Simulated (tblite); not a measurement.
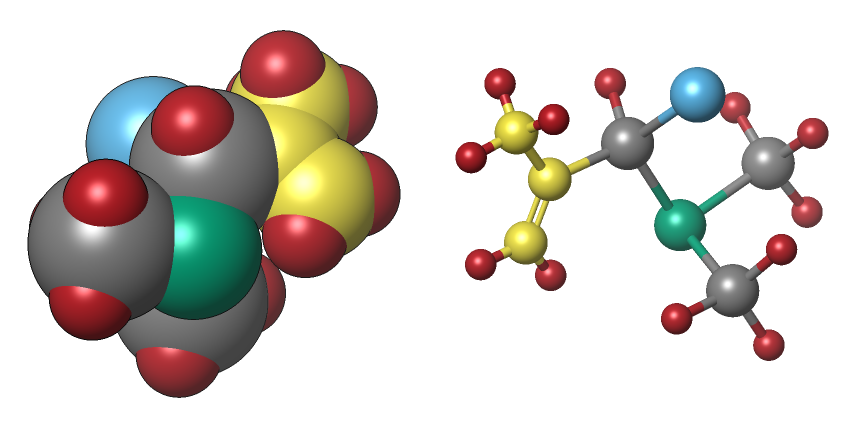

The same structure drawn twice, from different directions. Colours: carbon yellow, silicon grey, bromine blue, phosphorus teal, hydrogen red.

The geometry was computed by an optimisation with GFN2-xTB. A GFN2-xTB frequency run at this geometry shows a minimum.

Which formula does it have?

Answer. C₃H₁₂BrPSi₃, 20 atoms: 3 carbon, 12 hydrogen, 1 bromine, 1 phosphorus and 3 silicon.

Name some functional groups or characteristic bonds that it holds.

Answer. Among them: alkene, Si–H bond.

Does it have rings?

Answer. It has no ring.

How many bonds of each kind are drawn?

Answer. 7 Si–H, 5 C–H, 3 P–Si, 2 C–C, 1 C–Si, 1 Br–Si.

Time and hardware: the GFN2-xTB harmonic vibrations run behind this (20 atoms in its input) needed 2.8 s of wall time on one thread of Intel Xeon at 2.7 GHz, with a peak memory of 0.18 GiB. The host was shared with other jobs.
